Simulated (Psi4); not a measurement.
## CH$_{3}$ClSi: single-point calculation

The run: single-point calculation of CH$_{3}$ClSi, multiplicity 3, SMILES [SiH3][C]Cl. Method and program: TPSS/aug-cc-pVDZ, UKS (Psi4 1.11).

The geometry comes from this level: GFN2-xTB.

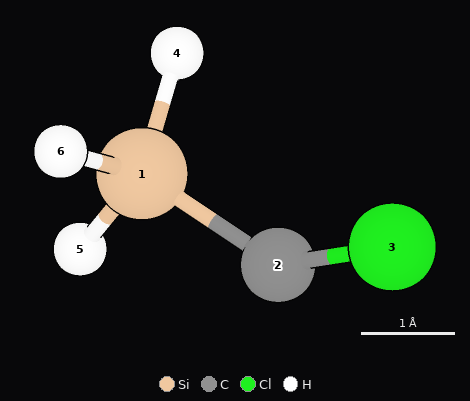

**Figure 1.** The structure as given in the input (ball-and-stick view, seen at a tilt; atoms are numbered from 1 in the order of the input).

## The input (calc.dat)
```
memory 1600 mb

molecule molecule1 {
  0 3
  Si    -0.109980     0.539700    -0.228010
  C     -0.339680    -1.137040     0.492720
  Cl     0.654920    -2.337310     0.982870
  H      0.597870     0.480370    -1.515060
  H     -1.467010     1.044810    -0.402360
  H      0.663870     1.409470     0.669840
  symmetry c1
}

set basis aug-cc-pVDZ
set reference uks
set puream true
set scf_type pk
set dft_radial_points 250
set dft_spherical_points 1202
set maxiter 150

energy_value, wavefunction = energy("tpss", return_wfn=True)
```

Run on 1 thread of AMD EPYC (Zen 5), 24 GiB of memory available, shared host.

Launch command:
```bash
psi4 calc.dat calc.out -n 1
```

## The program's output
```
Psi4 1.11 release

   => Loading Basis Set <=

    Name: AUG-CC-PVDZ
    Role: ORBITAL
    Keyword: BASIS

         ---------------------------------------------------------
                                   SCF
                              UKS Reference
                        1 Threads,   1525 MiB Core
         ---------------------------------------------------------

  ==> Geometry <==

    Molecular point group: c1
    Full point group: C1

    Geometry (in Angstrom), charge = 0, multiplicity = 3:

       Center              X                  Y                   Z               Mass
    ------------   -----------------  -----------------  -----------------  -----------------
         SI          -0.309313218083     1.531382795501    -0.646714977368    27.976926534650
         C           -0.539013218083    -0.145357204499     0.074015022632    12.000000000000
         CL           0.455586781917    -1.345627204499     0.564165022632    34.968852682000
         H            0.398536781917     1.472052795501    -1.933764977368     1.007825032230
         H           -1.666343218083     2.036492795501    -0.821064977368     1.007825032230
         H            0.464536781917     2.401152795501     0.251135022632     1.007825032230

  Running in c1 symmetry.

  Rotational constants: A =      1.66372  B =      0.09467  C =      0.09236 [cm^-1]
  Rotational constants: A =  49877.07113  B =   2838.06090  C =   2768.91278 [MHz]
  Nuclear repulsion =  122.645176864362483

  Charge       = 0
  Multiplicity = 3
  Electrons    = 40
  Nalpha       = 21
  Nbeta        = 19

  ==> Algorithm <==

  SCF Algorithm Type is PK.
  DIIS enabled.
  MOM disabled.
  Fractional occupation disabled.
  Guess Type is SAD.
  Energy threshold   = 1.00e-06
  Density threshold  = 1.00e-06
  Integral threshold = 1.00e-12

  ==> Primary Basis <==

  Basis Set: AUG-CC-PVDZ
    Blend: AUG-CC-PVDZ
    Number of shells: 46
    Number of basis functions: 104
    Number of Cartesian functions: 110
    Spherical Harmonics?: true
    Max angular momentum: 2

  ==> DFT Potential <==

   => LibXC <=

    Version 7.1.2

   => Composite Functional: TPSS <=

    TPSS Meta-GGA XC Functional

    Deriv               =              1
    GGA                 =           TRUE
    Meta                =           TRUE

    Exchange Hybrid     =          FALSE
    MP2 Hybrid          =          FALSE

   => Exchange Functionals <=

    1.0000   XC_MGGA_X_TPSS

   => Correlation Functionals <=

    1.0000   XC_MGGA_C_TPSS

   => LibXC Density Thresholds  <==

    XC_MGGA_C_TPSS:  1.00E-15
    XC_MGGA_X_TPSS:  1.00E-15

   => Molecular Quadrature <=

    Radial Scheme          =       TREUTLER
    Pruning Scheme         =           NONE
    Nuclear Scheme         =       TREUTLER

    Blocking Scheme        =         OCTREE
    BS radius alpha        =              1
    Pruning alpha          =              1
    Radial Points          =            250
    Spherical Points       =           1202
    Total Points           =        1726583
    Total Blocks           =          11379
    Max Points             =            256
    Max Functions          =            104
    Weights Tolerance      =       1.00E-15

  ==> Integral Setup <==

  Using in-core PK algorithm.
   Calculation information:
      Number of atoms:                   6
      Number of AO shells:              46
      Number of primitives:            152
      Number of atomic orbitals:       110
      Number of basis functions:       104

      Integral cutoff                 1.00e-12
      Number of threads:                 1

  Performing in-core PK
  Using 29817060 doubles for integral storage.
  We computed 581599 shell quartets total.
  Whereas there are 584821 unique shell quartets.

  ==> DiskJK: Disk-Based J/K Matrices <==

    J tasked:                  Yes
    K tasked:                   No
    wK tasked:                  No
    Memory [MiB]:              892
    Schwarz Cutoff:          1E-12

  Cached 2.1% of DFT collocation blocks in 0.231 [GiB].

  Minimum eigenvalue in the overlap matrix is 2.9337951892E-04.
  Reciprocal condition number of the overlap matrix is 3.5072239507E-05.
    Using symmetric orthogonalization.

  ==> Pre-Iterations <==

  SCF Guess: Superposition of Atomic Densities via on-the-fly atomic UHF (no occupation information).

   -------------------------
    Irrep   Nso     Nmo
   -------------------------
     A        104     104
   -------------------------
    Total     104     104
   -------------------------

  ==> Iterations <==

                        Total Energy        Delta E     RMS |[F,P]|

   @UKS iter SAD:  -789.27496178101694   -7.89275e+02   0.00000e+00
   @UKS iter   1:  -789.08922815758206    1.85734e-01   8.16739e-03 DIIS/ADIIS
   @UKS iter   2:  -787.37037040162306    1.71886e+00   1.46225e-02 DIIS/ADIIS
   @UKS iter   3:  -789.52070840883528   -2.15034e+00   1.47562e-03 DIIS/ADIIS
   @UKS iter   4:  -789.52957449059932   -8.86608e-03   1.22583e-03 DIIS/ADIIS
   @UKS iter   5:  -789.54099362995578   -1.14191e-02   2.30098e-04 DIIS/ADIIS
   @UKS iter   6:  -789.54138785886187   -3.94229e-04   6.85084e-05 DIIS
   @UKS iter   7:  -789.54142879878941   -4.09399e-05   1.60700e-05 DIIS
   @UKS iter   8:  -789.54143105889625   -2.26011e-06   4.43550e-06 DIIS
   @UKS iter   9:  -789.54143123151198   -1.72616e-07   1.26138e-06 DIIS
   @UKS iter  10:  -789.54143124344887   -1.19369e-08   4.05128e-07 DIIS
  Energy and wave function converged.

  ==> Post-Iterations <==

   Electrons on quadrature grid:
      Nalpha   =   20.9999999980 ; deviation = -1.976e-09
      Nbeta    =   18.9999999951 ; deviation = -4.864e-09
      Ntotal   =   39.9999999932 ; deviation = -6.841e-09

   @Spin Contamination Metric:   8.592752420E-03
   @S^2 Expected:                2.000000000E+00
   @S^2 Observed:                2.008592752E+00
   @S   Expected:                1.000000000E+00
   @S   Observed:                1.000000000E+00

    Orbital Energies [Eh]
    ---------------------

    Alpha Occupied:

       1A   -101.052416     2A    -65.713998     3A    -10.067800
       4A     -9.289316     5A     -7.068167     6A     -7.059929
       7A     -7.059693     8A     -5.135344     9A     -3.511689
      10A     -3.509557    11A     -3.509544    12A     -0.854362
      13A     -0.600758    14A     -0.496693    15A     -0.385079
      16A     -0.373525    17A     -0.372003    18A     -0.329740
      19A     -0.327121    20A     -0.213413    21A     -0.190854

    Alpha Virtual:

      22A     -0.017561    23A     -0.013812    24A      0.003701
      25A      0.016783    26A      0.016971    27A      0.029932
      28A      0.033346    29A      0.045901    30A      0.065289
      31A      0.071082    32A      0.079931    33A      0.083722
      34A      0.091870    35A      0.094377    36A      0.106260
      37A      0.114555    38A      0.115957    39A      0.135635
      40A      0.152476    41A      0.170042    42A      0.189399
      43A      0.214638    44A      0.232927    45A      0.242103
      46A      0.274831    47A      0.275036    48A      0.290937
      49A      0.302539    50A      0.303316    51A      0.318252
      52A      0.340699    53A      0.343665    54A      0.384322
      55A      0.389482    56A      0.400020    57A      0.415049
      58A      0.422558    59A      0.435377    60A      0.452120
      61A      0.455270    62A      0.476262    63A      0.508786
      64A      0.520142    65A      0.534282    66A      0.578011
      67A      0.599544    68A      0.607143    69A      0.636538
      70A      0.640840    71A      0.753509    72A      0.777970
      73A      0.796052    74A      0.798908    75A      0.823132
      76A      0.829912    77A      0.830136    78A      0.866863
      79A      0.947003    80A      1.036805    81A      1.062039
      82A      1.080768    83A      1.108373    84A      1.112784
      85A      1.142179    86A      1.164676    87A      1.203264
      88A      1.221506    89A      1.394202    90A      1.435313
      91A      1.475312    92A      1.517584    93A      1.542950
      94A      1.633328    95A      1.687021    96A      1.709234
      97A      1.747524    98A      1.795261    99A      1.874359
     100A      1.908051   101A      1.934169   102A      2.040921
     103A      2.050400   104A      2.205058

    Beta Occupied:

       1A   -101.050681     2A    -65.713939     3A    -10.042008
       4A     -9.287793     5A     -7.067322     6A     -7.057007
       7A     -7.056753     8A     -5.135202     9A     -3.511223
      10A     -3.509540    11A     -3.509475    12A     -0.838701
      13A     -0.562566    14A     -0.480869    15A     -0.367298
      16A     -0.347168    17A     -0.344614    18A     -0.321468
      19A     -0.318430

    Beta Virtual:

      20A     -0.120697    21A     -0.102207    22A     -0.009709
      23A     -0.002048    24A      0.011704    25A      0.022901
      26A      0.023007    27A      0.034626    28A      0.039725
      29A      0.055877    30A      0.075744    31A      0.076597
      32A      0.088613    33A      0.089961    34A      0.099866
      35A      0.100633    36A      0.117467    37A      0.123216
      38A      0.127861    39A      0.153182    40A      0.161950
      41A      0.183995    42A      0.199986    43A      0.220325
      44A      0.239716    45A      0.248716    46A      0.281055
      47A      0.282448    48A      0.297867    49A      0.307593
      50A      0.312803    51A      0.327440    52A      0.355611
      53A      0.357354    54A      0.397175    55A      0.400910
      56A      0.408759    57A      0.435433    58A      0.437176
      59A      0.446942    60A      0.461058    61A      0.480402
      62A      0.485937    63A      0.528461    64A      0.532496
      65A      0.542199    66A      0.597643    67A      0.624822
      68A      0.637868    69A      0.653827    70A      0.661492
      71A      0.765445    72A      0.789202    73A      0.806644
      74A      0.810513    75A      0.839765    76A      0.858498
      77A      0.879624    78A      0.902726    79A      0.963646
      80A      1.051784    81A      1.081700    82A      1.095440
      83A      1.122160    84A      1.126643    85A      1.160858
      86A      1.181904    87A      1.217897    88A      1.235945
      89A      1.445279    90A      1.521233    91A      1.546836
      92A      1.550188    93A      1.583345    94A      1.659058
      95A      1.713899    96A      1.738168    97A      1.771247
      98A      1.830500    99A      1.884626   100A      1.922805
     101A      1.950070   102A      2.055601   103A      2.062612
     104A      2.243454

    Final Occupation by Irrep:
              A
    DOCC [    19 ]
    SOCC [     2 ]
    NA   [    21 ]
    NB   [    19 ]

  @UKS Final Energy:  -789.54143124344887

   => Energetics <=

    Nuclear Repulsion Energy =            122.6451768643624831
    One-Electron Energy =               -1332.7515846344033434
    Two-Electron Energy =                 476.3022578617055842
    DFT Exchange-Correlation Energy =     -55.7372813351134724
    Empirical Dispersion Energy =           0.0000000000000000
    VV10 Nonlocal Energy =                  0.0000000000000000
    Total Energy =                       -789.5414312434488693

  UHF NO Occupations:
  HONO-2 :   19  A 1.9977103
  HONO-1 :   20  A 1.0000000
  HONO-0 :   21  A 1.0000000
  LUNO+0 :   22  A 0.0022897
  LUNO+1 :   23  A 0.0008028
  LUNO+2 :   24  A 0.0007697
  LUNO+3 :   25  A 0.0002630

Computation Completed

Properties will be evaluated at   0.000000,   0.000000,   0.000000 [a0]

Properties computed using the SCF density matrix

 Multipole Moments:

 ------------------------------------------------------------------------------------
     Multipole            Electronic (a.u.)      Nuclear  (a.u.)        Total (a.u.)
 ------------------------------------------------------------------------------------

 L = 1.  Multiply by 2.5417464519 to convert [e a0] to [Debye]
 Dipole X            :          1.3217071           -1.1768434            0.1448637
 Dipole Y            :         -6.6452810            6.8053796            0.1600986
 Dipole Z            :          2.8060676           -2.8776921           -0.0716246
 Magnitude           :                                                    0.2274800

 ------------------------------------------------------------------------------------

	total time  =        215 seconds =       3.58 minutes

    Psi4 run time: 0:03:34.64
```

## Key numbers

| quantity | value |
| --- | --- |
| outcome | converged |
| total energy | −789.541431 hartree |
| basis functions | 104 |
| ⟨S²⟩ | 2.009 |
| dipole moment | 0.58 D |
| wall time | 3.6 min |
| peak memory | 0.98 GiB |
